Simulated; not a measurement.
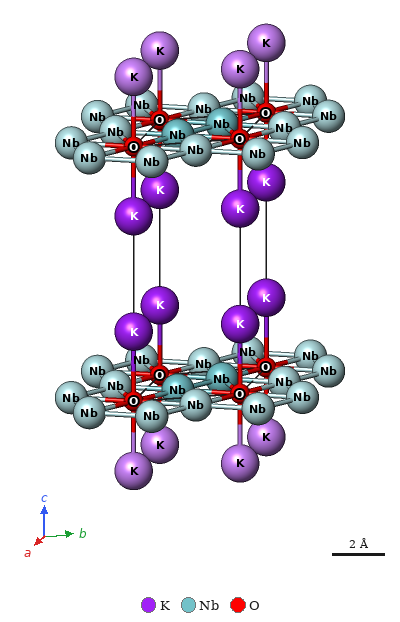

Fig. 1: The input geometry (ball-and-stick view of the cell of the calculation, seen slightly off an axis; neighbours outside the cell are drawn fainter). Near neighbours in the crystal (not all of them lie inside the picture): K has 1 O at 2.79 Å; Nb has 3 Nb at 2.49 Å and 3 O at 2.49 Å; O has 2 K at 2.79 Å and 6 Nb at 2.49 Å.

K2Nb2O: single-point calculation

The run: single-point calculation of K2Nb2O (P6/mmm, 5 atoms in the cell). Method and program: DFT, PBE, plane waves, PAW, no spin polarisation.

The structure was made by a generator, so it may or may not be a known phase.

Input
```yaml
crystal:
  lattice:
    - [4.3142188599, 0.0, 0.0]
    - [-2.1571094299, 3.7362231301, 0.0]
    - [0.0, 0.0, 10.2120501411]
  atoms:
    - { symbol: K, position: [0.0, 0.0, 0.7266017454] }
    - { symbol: K, position: [0.0, 0.0, 0.2733982546] }
    - { symbol: Nb, position: [0.3333333333, 0.6666666667, 0.0] }
    - { symbol: Nb, position: [0.6666666667, 0.3333333333, 0.0] }
    - { symbol: O, position: [0.0, 0.0, 0.0] }
basis:
  ecutwfc: 420
kpoints:
  mp_grid: { grid: [15, 15, 5] }
hamiltonian:
  xc: pbe
scf:
  occupations: { method: gaussian, width: 0.1 }
  algorithm: direct_min
output:
  forces: true
  eigenvalues: true
  stress: true
```

Run as:
```bash
dft run input.yaml --threads 1 --pin off --max-ram 2560MiB --backend cpu --events-out ev --progress --plain --runs-dir out
```

The program's output
```
Engine: dft, aarch64-unknown-linux-gnu
Pseudopotentials: kind: paw
Pseudopotential: K, paw, valence charge 9, recommended cutoff 420 eV (normal), K.paw
Pseudopotential: Nb, paw, valence charge 13, recommended cutoff 420 eV (normal), Nb.paw
Pseudopotential: O, paw, valence charge 6, recommended cutoff 420 eV (normal), O.paw
Functional definition: PBE
  parameter kappa = 0.804
  parameter beta = 0.06672455060314922
  exchange = pbe_x(kappa = kappa, mu = beta*pi^2/3)
  correlation = pbe_c(beta = beta)
Crystal: 5 atoms, lattice volume = 164.607 Å³
Basis set: ecut = 420 eV, 3197 PW (Γ), exchange–correlation on 60×60×144 points (8 copies of the dense FFT grid, shifted against one another)
Bands: 30, of which v1, the nominal top of the filled ones, is band 25 counted from 1 (24 counted from 0)
Symmetry: 24 space group operations
Space group: P6/mmm (ITA 191), of the structure as read, at distance tolerance 5.5e-5 Å
k-points: 81 of 1125
Non-local potential: K, projectors of the file, l = 0: 3, l = 1: 2, l = 2: 2
Non-local potential: Nb, projectors of the file, l = 0: 3, l = 1: 2, l = 2: 2, l = 3: 1
Non-local potential: O, projectors of the file, l = 0: 2, l = 1: 2, l = 2: 1
PAW form: soft (Blöchl's): semilocal exchange-correlation on the pseudo side does not see the compensation charge
PAW one-centre angular grid: K, 110 points (default); XC on 64 Gauss nodes
PAW one-centre angular grid: Nb, 590 points (default); XC on 64 Gauss nodes
PAW one-centre angular grid: O, 110 points (default); XC on 64 Gauss nodes
Initial density: superposition of atomic densities (neutral atoms: chi_scale 0, normalization atom), corrected by the library's trained network
Initial wavefunctions: pseudopotential atomic-orbital guess
Functional: x = pbe(κ = 0.804, μ = 0.2195149727645171), c = pbe(β = 0.06672455060314922)
SCF iter   1: F=—  HF=-12742.911517 eV  |F-HF|=—  |Δ(HF+E_count)|=         —  Δρ=1.18e-2  dr2=1.23e0  ethr=1.77e-3  ⟨swp⟩=10.7  Hψ=10609  notcnv=4
preconditioner: auto → LDOS  [metal: Δε(μ)=0.018 eV  Ē_g=8.725 eV  σ=0.100 eV  W_gap=0.10  n_scr=36 (ndim 8)  ℏωp=15.3 eV  f_vac=0.253  D(μ)=5.08/eV (n_scr^D=36)  β→1.0]
iter 2 solved again at ethr=8.16e-5 eV; its pass at ethr=1.77e-3 eV (dr2=4.08e-2 eV) is discarded
SCF iter   2: F=—  HF=-12742.815075 eV  |F-HF|=—  |Δ(HF+E_count)|=   9.64e-2  Δρ=2.74e-3  dr2=4.10e-2  ethr=8.16e-5  ⟨swp⟩=4.2  Hψ=10955  notcnv=0  defer=14
SCF iter   3: F=—  HF=-12742.808609 eV  |F-HF|=—  |Δ(HF+E_count)|=   6.47e-3  Δρ=1.02e-3  dr2=5.27e-3  ethr=8.16e-5  ⟨swp⟩=4.0  Hψ=4994  notcnv=0  defer=26
SCF iter   4: F=—  HF=-12742.807668 eV  |F-HF|=—  |Δ(HF+E_count)|=   9.41e-4  Δρ=3.53e-4  dr2=3.69e-4  ethr=1.05e-5  ⟨swp⟩=2.5  Hψ=4671  notcnv=0  defer=8
SCF iter   5: F=—  HF=-12742.807620 eV  |F-HF|=—  |Δ(HF+E_count)|=   4.81e-5  Δρ=1.29e-4  dr2=7.66e-5  ethr=7.39e-7  ⟨swp⟩=3.5  Hψ=5017  notcnv=0  defer=5
SCF iter   6: F=—  HF=-12742.807613 eV  |F-HF|=—  |Δ(HF+E_count)|=   6.90e-6  Δρ=4.50e-5  dr2=5.95e-6  ethr=1.53e-7  ⟨swp⟩=3.3  Hψ=4798  notcnv=0  defer=2
SCF iter   7: F=—  HF=-12742.807612 eV  |F-HF|=—  |Δ(HF+E_count)|=   7.76e-7  Δρ=8.72e-6  dr2=2.50e-7  ethr=1.19e-8  ⟨swp⟩=3.5  Hψ=5094  notcnv=0  defer=1
SCF iter   8: F=-12742.807612 eV  HF=-12742.807612 eV  |F-HF|=3.97e-9  |Δ(HF+E_count)|=   2.83e-8  Δρ=1.27e-6  dr2=4.41e-9  ethr=5.01e-10  ⟨swp⟩=4.5  Hψ=5458  notcnv=0  defer=1
the search or the solves at the SCF's close seem to have found levels that the self-consistency loop had missed (the run counts 1). By its estimate they hold under 1e-12 electrons; where the run keeps them, the occupations were computed again with them
SCF 1 converged in 8 iterations: F = -12742.807612 eV  dr2 = 4.41e-9
  Residual-converged pass: ⟨swp⟩=4.0  Hψ=5996  notcnv=0  max |occ|·‖R‖ = 6.6e-6 eV (tolerance 6.7e-6 eV)  dr2=5.28e-9  dr2_onsite=2.73e-10  max |Δocc| = 3.4e-8
  greatest PAW one-centre occupation: 0.997 electrons in one spin orbital (limit 2), on the Nb atom at site 3 (counted from 0), in its partial waves of l = 0
```

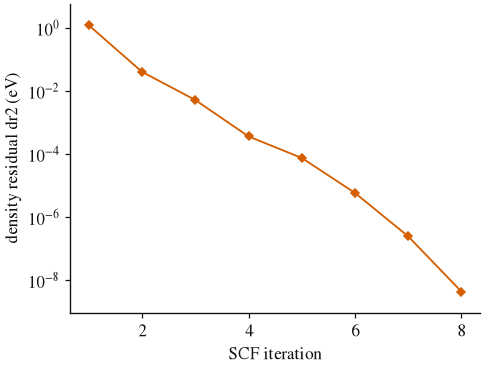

Fig. 2: Convergence of the self-consistent field: density residual dr2 against the SCF iteration. The residual falls at every step.

```
SCF converged after 8 iterations
Stability not checked: this state was not tested for a lower state beside it, because a direct minimisation reached the state, and no test of it is asked (direct_minimisation; see scf.lower_state_search)
Free energy (F): -12742.807612 eV
Harris-Foulkes:  -12742.807612 eV  (|F-HF|=3.97e-9)
Internal energy: -12742.776189 eV  (E = F + TS)
E sigma→0 (E₀):  -12742.791900 eV
Entropy (-TS):   -0.031424 eV (-6.285 meV/atom)
Fermi energy:    5.895051 eV
--- Per-component energies (eV) ---
  E_band       = -665.324536
  E_kinetic    = 1472.924165
  E_local      = -8186.936969  (includes V_loc(G=0)·N_el)
  E_nonlocal   = 321.076921
  E_hartree    = 3441.198232
  E_xc         = -691.194654
  E_vxc        = -844.710196  (∫ρ·V_xc dr)
  E_paw        = -7869.950561  (= ΣΔE_a)
  E_vpaw       = -310.081043  (= ΣTr[D̂ρ^β])
  E_aug_tail   = 0.002306  (compensation charges beyond the density's cutoff)
  E_ewald      = -1229.895629
  E_smearing   = -0.031424  (= −TS)
  E_closure    = 0.000000  (closes the sum)
  Σ components = -12742.807612   (vs F -12742.807612, Δ=0.00e0)
--- Forces (eV/Å), atoms counted from 1 ---
  atom   1  K      0.00000000    -0.00000000    -0.01059644
  atom   2  K      0.00000000     0.00000000     0.01059644
  atom   3  Nb     0.00000000     0.00000000     0.00000000
  atom   4  Nb    -0.00000000    -0.00000000    -0.00000000
  atom   5  O      0.00000000    -0.00000000     0.00000000
  max |Σ_I F_I| component: 1.85e-17 eV/Å
--- Stress (GPa, compression-positive) ---
        0.101082       0.000000      -0.000000
        0.000000       0.101082       0.000000
       -0.000000       0.000000       0.037642
  P = ⅓ Tr σ = 0.0799 GPa (0.799 kbar)
--- Band table (eV; the first three rows and the last of 81) ---
  k-point 0: bands = ["-48.8028", "-48.1281", "-25.6137", "-25.6137", "-25.2848", "-25.2819", "-24.8305", "-24.2830", "-23.8375", "-23.8375", "-12.7525", "-8.7795", "-8.7495", "-8.7495", "-8.7476", "-8.7476", "-8.7384", "0.5655", "0.5655", "1.9842", "3.4530", "5.0202", "5.0202", "5.4102", "5.5122", "5.5637", "6.7790", "6.7790", "8.3198", "8.3198"]
  k-point 1: bands = ["-48.8028", "-48.1281", "-25.6137", "-25.6137", "-25.2851", "-25.2816", "-24.8305", "-24.2830", "-23.8375", "-23.8375", "-12.7524", "-8.7904", "-8.7495", "-8.7495", "-8.7477", "-8.7477", "-8.7274", "0.5655", "0.5655", "1.9764", "3.5091", "4.9889", "5.0202", "5.0202", "5.4116", "6.1992", "6.7790", "6.7790", "8.3186", "8.3186"]
  k-point 2: bands = ["-48.8028", "-48.1281", "-25.6137", "-25.6137", "-25.2856", "-25.2811", "-24.8305", "-24.2830", "-23.8375", "-23.8375", "-12.7524", "-8.8025", "-8.7493", "-8.7493", "-8.7478", "-8.7478", "-8.7151", "0.5655", "0.5655", "1.9644", "3.6213", "4.6341", "5.0201", "5.0201", "5.4116", "6.7791", "6.7791", "6.8738", "8.1310", "8.3165"]
  k-point 80: bands = ["-48.4740", "-48.4740", "-25.8936", "-25.2717", "-25.2697", "-24.7290", "-24.7290", "-24.5626", "-24.5626", "-23.5225", "-12.5793", "-8.8402", "-8.8402", "-8.8384", "-8.8384", "-8.7832", "-8.6928", "1.0634", "1.0634", "1.4679", "4.0333", "5.2161", "5.2161", "5.3912", "5.6046", "5.6046", "5.8768", "5.8768", "7.7865", "7.7865"]
```

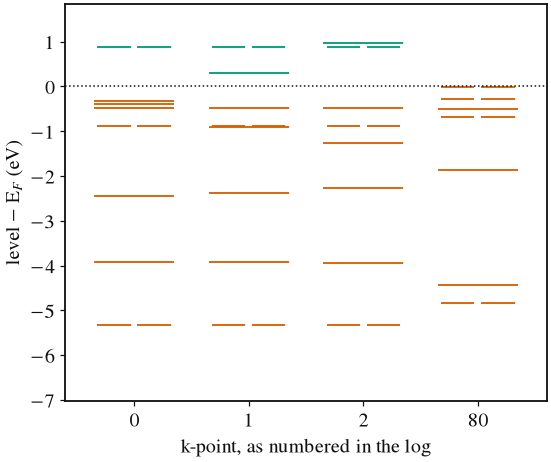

Fig. 3: Kohn–Sham levels near the Fermi level (dotted) at the few k-points that the log prints; levels within 0.02 eV of each other stand side by side. The system is metallic on the full mesh.

Summary

```csv
quantity,value
outcome,converged
space group (tolerance 0.01 Å),P6/mmm (191)
electrons treated,50
free energy,−12742.8076 eV
Fermi energy,5.895 eV
gap on the k-point mesh,none (metallic)
pressure,0.08 GPa
largest force (length of the vector),0.011 eV/Å
hardware,"1 thread of Arm Neoverse V2, 256 GiB of memory available, shared host"
wall time,2.2 min
peak memory,0.98 GiB
```

Notes

Settings chosen away from the usual ones: kpoints.mp_grid.grid set to [15, 15, 5] (from [12, 12, 4]); scf.algorithm set to direct_min.
